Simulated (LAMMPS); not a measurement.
# From melt to solid: 62SiO₂–21K₂O–18CaO (mol %) glass

110 atoms are held at 4000 K as a melt and then, over the shaded 370 ps, cooled to 300 K at 10 K/ps at fixed volume, with the pair potential of Pedone and co-workers (2006) in LAMMPS; after 10 ps more at zero pressure the cell has 2.53 g/cm³. Dots are single snapshots, and so few atoms make the temperature jump about.

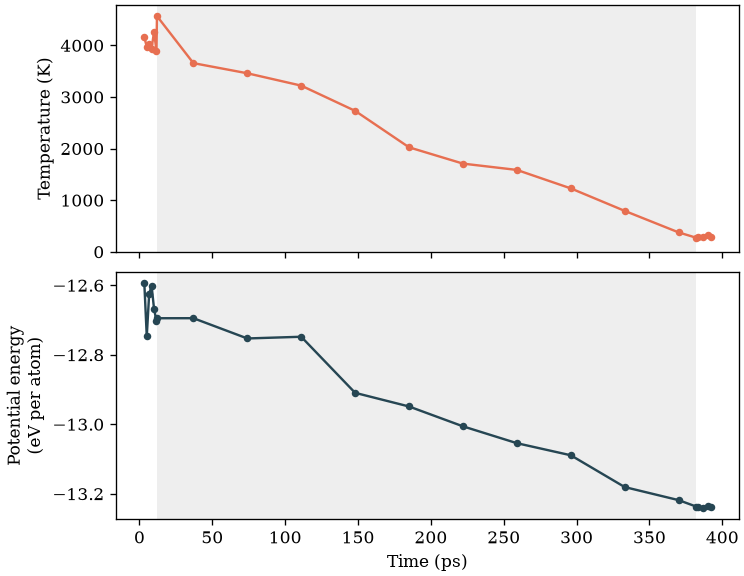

From the melt to the end the potential energy falls by 0.56 eV per atom. Atoms that swing about fixed places lose 3/2 k_B of it for each kelvin, 0.49 eV from the mean 4111 K of the melt to 297 K; the other 0.07 eV goes with the change of structure, and with the wider swings of a melt. 10 K/ps is 1 × 10¹³ K/s, far faster than bulk samples can be quenched.

Values given without a source come from calculations.

Run time: 91 s on 1 thread of Arm Neoverse V1, shared host (LAMMPS, preparing the cell, K16Ca7Si24O63, 110 atoms).
